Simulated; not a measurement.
# A look at amorphous Al₂O₃

Amorphous Al₂O₃ at 3.22 g/cm³. 155 atoms were held at 5000 K as a melt, then quenched to 300 K at 20 K/ps, with the pair potential of Pedone and co-workers (2006). After that cell and atoms were relaxed with r²SCAN. The frame is the periodic cell; solids at its faces reach over the edge.

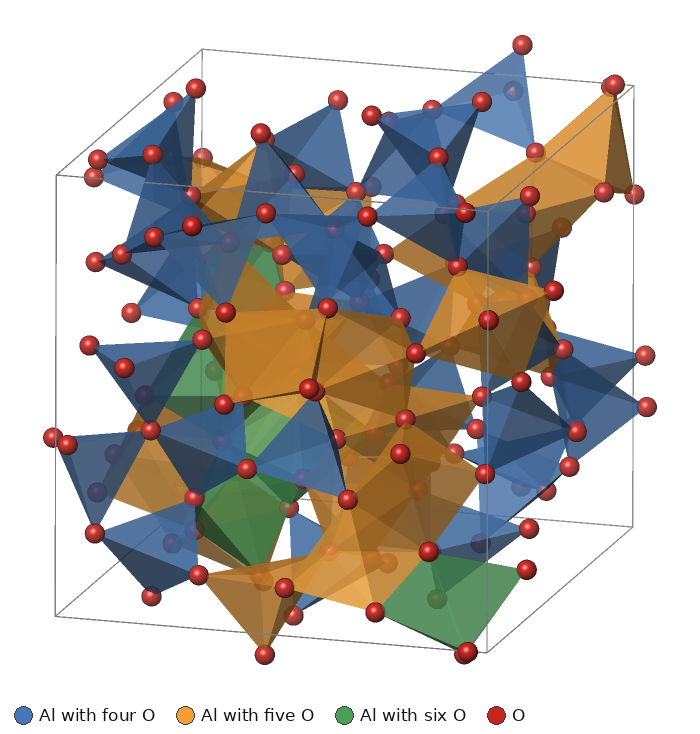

Each solid has an Al atom inside and that atom's O neighbours at its corners; the colour tells how many there are. 58 % of the Al atoms have four neighbours, 34 % five and 8 % six. Of the 259 pairs of neighbouring polyhedra, 229 share a corner, 29 an edge and 1 a face.

Values given without a source come from calculations.

The run (cell relaxation, r2SCAN, Al2O3, 155 atoms, k-mesh 1×1×1, cutoff 500 eV) took 4.5 min on 4 threads of Intel Xeon 6975P-C (Granite Rapids), shared host.
